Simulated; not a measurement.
**ClH6NSi2 (SMILES N[SiH]([SiH3])Cl): density, localisation and related maps**

Input file:

```
crystal:
  periodic: [false, false, false]
  atoms:
    - { symbol: "N", position_ang: [-0.6868, 1.5931, -0.3633] }
    - { symbol: Si, position_ang: [-0.2023, 0.0486, -0.6938] }
    - { symbol: Si, position_ang: [0.5528, -1.1159, 1.1302] }
    - { symbol: Cl, position_ang: [-1.6578, -0.9235, -1.6241] }
    - { symbol: H, position_ang: [0.0669, 2.2534, -0.3112] }
    - { symbol: H, position_ang: [-1.2626, 1.9814, -1.1834] }
    - { symbol: H, position_ang: [0.8906, 0.222, -1.7066] }
    - { symbol: H, position_ang: [1.1375, -2.4401, 0.7372] }
    - { symbol: H, position_ang: [-0.4701, -1.294, 2.2149] }
    - { symbol: H, position_ang: [1.7149, -0.3762, 1.803] }
basis:
  gaussian: { orbitals: def2-SVP }
hamiltonian:
  xc: hf
relax:
  f_tol: 0.015
  max_steps: 40
output:
  orbitals: {}
```

Run with:

```sh
dft run input.yaml --threads 1 --pin off --max-ram 2048MiB --backend cpu --events-out ev --progress --plain --runs-dir out
```

The fields are those of the relaxed geometry.

The calculation used RHF/def2-SVP.

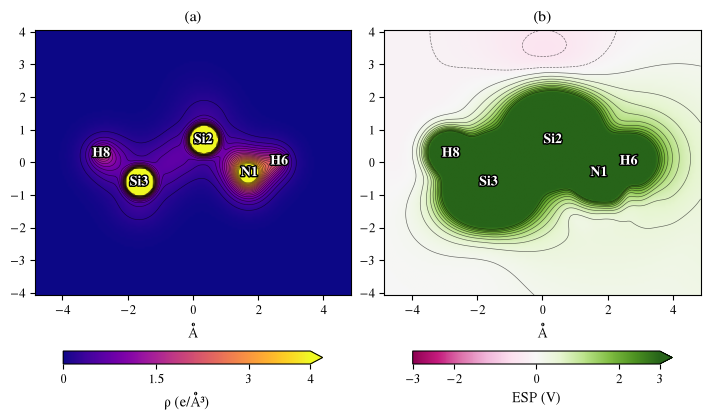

Figure 1. (a) total electron density; (b) electrostatic potential on the plane of atoms Si2, Si3 and H8.

**What does the map show?**

The plane passes through N, Si and H nuclei. Si–N (1.71 Å): ρ is about 1.1 e/Å³ halfway. Si–Si (2.36 Å): ρ at the midpoint is about 0.7 e/Å³. N–H (1.00 Å): ρ is about 2.8 e/Å³ halfway. Si–H (1.48 Å): ρ at the midpoint is about 0.77 e/Å³. In this plane, outside the dense part of the molecule, the potential is most negative (−0.5 V) near Cl4, which lies off the plane.

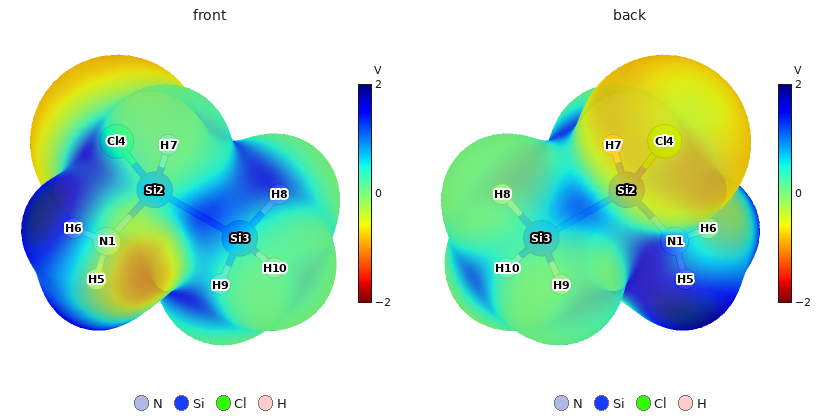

Figure 2. The electrostatic potential painted on the density surface at 0.002 e/bohr³, seen from the front and from behind; red is negative and blue positive.

**Describe the electrostatic potential map.**

The most negative region (about −0.9 V, or −21 kcal/mol for a unit charge) lies over N1 and Cl4, the most positive (about +1.9 V, or +44 kcal/mol for a unit charge) over H5 and H6.

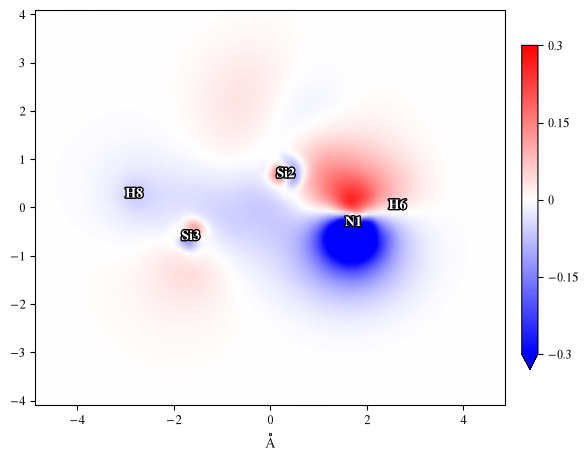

Figure 3. The HOMO−1 on the plane of atoms Si2, Si3 and H8 (values in Å⁻³ᐟ²; the overall sign is arbitrary).

**Where does this orbital lie, and at what energy?**

By Hirshfeld shares it lies mainly on N1 (about 50 %) and Cl4 (about 30 %); largely a combination of lone pairs on N1 and Cl4. Its energy is −11.45 eV.

Time and hardware: the run behind this (10 atoms in its input) took 72 s of wall time on one thread of Intel Xeon at 2.7 GHz, with a peak memory of 0.2 GiB. The host was shared, so the time is rough. The program was a development build.
